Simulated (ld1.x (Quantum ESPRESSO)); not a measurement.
**Pseudopotential generation for hydrogen: ultrasoft, PBE**

Do these settings give a usable potential? It is generated, then checked for transferability, scattering, ghosts and hardness.

Method: ld1.x (Quantum ESPRESSO) 7.5, PBE, scalar-relativistic.

5 further runs of the same task are left out: 5 set aside as unsound or not needed.

### 1 The design

Typed settings, in words:

| Property | Result |
| --- | --- |
| element | hydrogen (H, Z = 1) |
| type | ultrasoft |
| frozen core | none |
| valence charge | 1 |
| reference configuration | 1s1 |
| partial waves | 1s (bound): rcut 1.05, rcutus 1.30 bohr; 1s channel at 0.65 Ry: rcut 1.05, rcutus 1.30 bohr; 2p channel at 0.15 Ry: rcut 1.05, rcutus 1.74 bohr; 2p channel at 1.3 Ry: rcut 1.05, rcutus 1.74 bohr |
| local potential | all-electron potential smoothed inside 1.00 bohr (lloc = -2) |
| core correction | not asked for |
| augmentation charge | PSQ, radius 1.00 bohr |

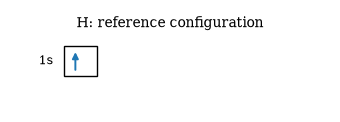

The outer shells as boxes. The arrows follow Hund's rule for the drawing; the calculation itself is spin-unpolarised.

### 2 Generating the potential

H.in

```
 &input
   title='H', zed=1., rel=1, dft='PBE', iswitch=3,
   config='1s1 2p-2',
   nld=2, rlderiv=1.90, eminld=-2.0, emaxld=5.0, deld=0.02
 /
 &inputp
   pseudotype=3, tm=.true., lloc=-2, rcloc=1.00,
   nlcc=.false.,
   which_augfun='PSQ', rmatch_augfun=1.00,
   file_pseudopw='H.UPF', file_wfcaegen='ae.wfc', file_wfcncgen='nc.wfc', file_beta='beta', file_chi='chi', file_wfcusgen='us.wfc'
 /
4
1S  1  0   1.00   0.00  1.05  1.30  0.0
1S  1  0   0.00   0.65  1.05  1.30  0.0
2P  2  1  -2.00   0.15  1.05  1.74  0.0
2P  2  1  -2.00   1.30  1.05  1.74  0.0
 &test
   configts(1)='1s1'
 /
```

Run with:

```console
$ ld1.x < H.in > H.out
```

Output in H.out (without the banner and most projector matrices):

```text
     Program LD1 v.7.5
     --------------------------- All-electron run ----------------------------

     H
     scalar relativistic calculation

     atomic number is  1.00
     dft =PBE   lsd =0 sic =0 latt =0  beta=0.20 tr2=1.0E-14
     Exchange-correlation= PBE
                           (   1   4   3   4   0   0   0)
     mesh = 929 r(mesh) =  99.48432 a.u. xmin = -7.00 dx = 0.01250
     1 Ry =  13.60569312 eV, c = 137.03599908

     n l     nl                  e(Ry)          e(Ha)          e(eV)
     1 0     1S 1( 1.00)        -0.4772        -0.2386        -6.4927

     final scf error:  1.6E-15 reached in  21 iterations

     Etot =      -0.917879 Ry,      -0.458940 Ha,     -12.488386 eV

     Ekin =       0.894520 Ry,       0.447260 Ha,      12.170568 eV
     Encl =      -1.889285 Ry,      -0.944642 Ha,     -25.705025 eV
     Eh   =       0.579625 Ry,       0.289813 Ha,       7.886206 eV
     Exc  =      -0.502741 Ry,      -0.251370 Ha,      -6.840135 eV

     normalization and overlap integrals

     s(1S/1S) =  1.000000  <r> =   1.6358  <r2> =    3.6635  r(max) =   1.0253

     ------------------------ End of All-electron run ------------------------

     --------------------- Generating US pseudopotential ---------------------

      Generating local potential from pseudized AE potential:
      Matching radius rcloc =   1.0000
      Enforcing V''(0)=0 (lloc=-2)

      Local pseudo, rcloc= 1.000 Estimated cut-off energy=    28.78 Ry
      Wfc-us  1S rcutus= 1.284  Estimated cut-off energy=    27.49 Ry
      Wfc-us  1S rcutus= 1.284  Estimated cut-off energy=    31.81 Ry
      Wfc-us  2P rcutus= 1.733  Estimated cut-off energy=    23.13 Ry
      Wfc-us  2P rcutus= 1.733  Estimated cut-off energy=    24.66 Ry

     Q pseudized with Bessel functions
     Expected ecutrho=     375.2819 due to l1=  1   l2=  1

     ------------------- End of pseudopotential generation -------------------

     [... the all-electron block is printed once more ...]


     Computing logarithmic derivative in   1.90364
     Computing logarithmic derivative in   1.90364
     Computing the partial wave expansion
     R is outside the sphere for l=    0 j= 0.00
     R is outside the sphere for l=    0 j= 0.00
     R is outside the sphere for l=    1 j= 0.00
     R is outside the sphere for l=    1 j= 0.00

     ---------------------- Testing the pseudopotential ----------------------

     H
     scalar relativistic calculation

     atomic number is  1.00   valence charge is  1.00
     dft =PBE   lsd =0 sic =0 latt =0  beta=0.20 tr2=1.0E-14
     mesh = 929 r(mesh) =  99.48432 xmin = -7.00 dx = 0.01250

     n l     nl             e AE (Ry)        e PS (Ry)    De AE-PS (Ry)
     1 0     1S   1( 1.00)       -0.47721       -0.47721        0.00000

     eps = 2.8E-16  iter =  3

     Etot =      -0.917879 Ry,      -0.458940 Ha,     -12.488386 eV
     Etotps =    -0.920057 Ry,      -0.460029 Ha,     -12.518013 eV

     Ekin =       0.780638 Ry,       0.390319 Ha,      10.621119 eV
     Encl =      -1.576983 Ry,      -0.788491 Ha,     -21.455944 eV
     Ehrt =       0.582561 Ry,       0.291280 Ha,       7.926145 eV
     Ecxc =      -0.510453 Ry,      -0.255226 Ha,      -6.945061 eV
     Epseu=      -0.195820 Ry,      -0.097910 Ha,      -2.664271 eV

     ---------------------- End of pseudopotential test ----------------------
```

Run time: 0.38 s. Hardware: 1 thread, shared host. (Generation and the later configuration tests together.)

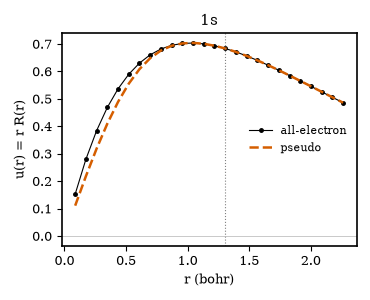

Bound waves of the atom and their pseudo partners (1s), with the matching radii dotted. The curves join 26 sampled radii.

### 3 Transferability test

H.test.in

```
 &input
   title='H', zed=1., rel=1, dft='PBE', iswitch=2,
   config='1s1 2p-2'
 /
 &test
   file_pseudo='H.UPF', nconf=2,
   configts(1)='1s1',
   configts(2)='1s0.5'
 /
```

Run with:

```console
$ ld1.x < H.test.in > H.test.out
```

H.test.out, the pseudopotential blocks, shortened:

```text
     ---------------------- Testing the pseudopotential ----------------------

     H
     scalar relativistic calculation

     atomic number is  1.00   valence charge is  1.00
     dft =PBE   lsd =0 sic =0 latt =0  beta=0.20 tr2=1.0E-14
     mesh = 929 r(mesh) =  99.48432 xmin = -7.00 dx = 0.01250

     n l     nl             e AE (Ry)        e PS (Ry)    De AE-PS (Ry)
     1 0     1S   1( 1.00)       -0.47721       -0.47721        0.00000

     eps = 2.8E-16  iter =  3

     Etot =      -0.917879 Ry,      -0.458940 Ha,     -12.488386 eV
     Etotps =    -0.920057 Ry,      -0.460029 Ha,     -12.518013 eV

     Ekin =       0.780638 Ry,       0.390319 Ha,      10.621119 eV
     Encl =      -1.576983 Ry,      -0.788491 Ha,     -21.455944 eV
     Ehrt =       0.582561 Ry,       0.291280 Ha,       7.926145 eV
     Ecxc =      -0.510453 Ry,      -0.255226 Ha,      -6.945061 eV
     Epseu=      -0.195820 Ry,      -0.097910 Ha,      -2.664271 eV

     ---------------------- End of pseudopotential test ----------------------

     ---------------------- Testing the pseudopotential ----------------------

     H
     [...]
     n l     nl             e AE (Ry)        e PS (Ry)    De AE-PS (Ry)
     1 0     1S   1( 0.50)       -0.93203       -0.93398        0.00196

     eps = 3.9E-17  iter =  6

     Etot =      -0.567897 Ry,      -0.283948 Ha,      -7.726632 eV
     Etotps =    -0.569711 Ry,      -0.284856 Ha,      -7.751319 eV
     dEtot_ae =       0.349982 Ry
     dEtot_ps =       0.350346 Ry,   Delta E=      -0.000363 Ry

     [...]
     ---------------------- End of pseudopotential test ----------------------
```

Energies count from the reference configuration 1s1; the error is all-electron less pseudo.

```tsv
valence configuration	charge	ΔE all-electron (eV)	error AE − PS (meV)
1s0.5	+0.5	4.762	-4.9
```

### 4 Does it scatter like the atom?

Taken from the files of the generation run. The phase is arctan(r·u′/u) with u = r·R, unwrapped, with energies in Ry. A pole is an energy at which the radial function vanishes at the test radius. The pseudo phase is shifted by a multiple of π to meet the all-electron one at the reference energy. Levels narrower than the energy grid can be missing from the poles. The last column is the largest difference on the grid between −1 and +1 Ry.

```tsv
channel	radius (bohr)	reference (Ry)	poles AE	poles PS	window around the reference with phases within 0.05 rad (Ry)	largest difference near zero (rad)
s	1.90	-0.48	0.47	0.47	the whole range	0.000
p	1.90	0.15	4.21	4.22	the whole range	0.000
```

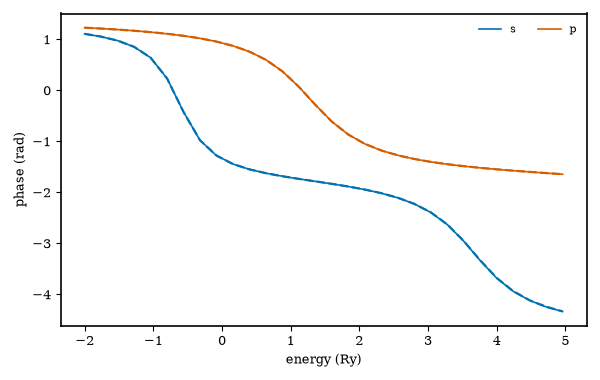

All-electron (solid) and pseudo (dashed) phases against energy.

### 5 Plane-wave convergence, by spherical Bessel functions

This step uses the generator's waves and projectors in a separate script. Basis: spherical Bessel functions vanishing at 20 bohr, q² up to the cutoff; potential fixed at the reference.

All-electron valence levels (Ry): 1s -0.4772. The lowest levels of each channel (Ry) by cutoff; the last column sums, over occupied levels, occupation times the distance from the level at 400 Ry. A positive value at high cutoff is not a bound level.

```
cutoff (Ry)     s #1    p #1    d #1    f #1  Σ f·Δε (mRy)
          8  -0.4461  0.0294  0.0773  0.1194          31.1
         12  -0.4661  0.0294  0.0773  0.1194          11.1
         15  -0.4711  0.0294  0.0773  0.1194           6.1
         21  -0.4762  0.0294  0.0773  0.1194           1.0
         25  -0.4768  0.0294  0.0773  0.1194           0.4
         35  -0.4772  0.0294  0.0773  0.1194           0.0
        400  -0.4772  0.0294  0.0773  0.1194           0.0
```

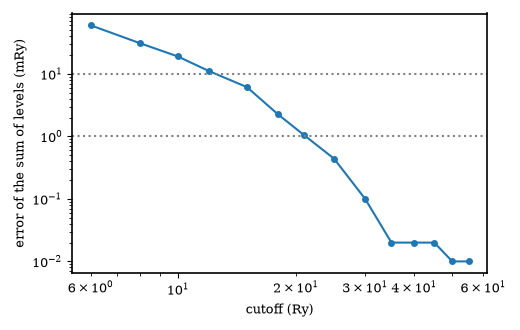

Occupation-weighted error of the valence levels against the cutoff; the dotted lines mark 10 and 1 mRy.

The sum stays within 10 mRy from 15 Ry and within 1 mRy from 25 Ry. The sum leaves out empty levels, which can need more. Ghost test: no level below the all-electron spectrum of its channel (s, p, d, f tested).

### 6 Summary of results

```
                                                quantity                value
               cutoffs for 10 and 1 mRy, occupied levels      15 Ry and 25 Ry
                                            bound ghosts           none found
                            largest test error (AE − PS)  -4.9 meV, for 1s0.5
largest phase difference near zero energy, channels read            0.000 rad
         lowest eigenvalue of the overlap (Bessel basis)            0.935 (p)
               density cutoff estimated by the generator               375 Ry
```

The worst unpolarised test, 1s0.5, is off by 4.9 meV on 4.8 eV; by total energies transferability rates as very good. The potential is soft on the atom at that tolerance: the looser tolerance needs 15 Ry. The Bessel-basis test finds no level below the valence levels. Near zero energy the phases of the channels with partial waves agree within 0.001 rad.
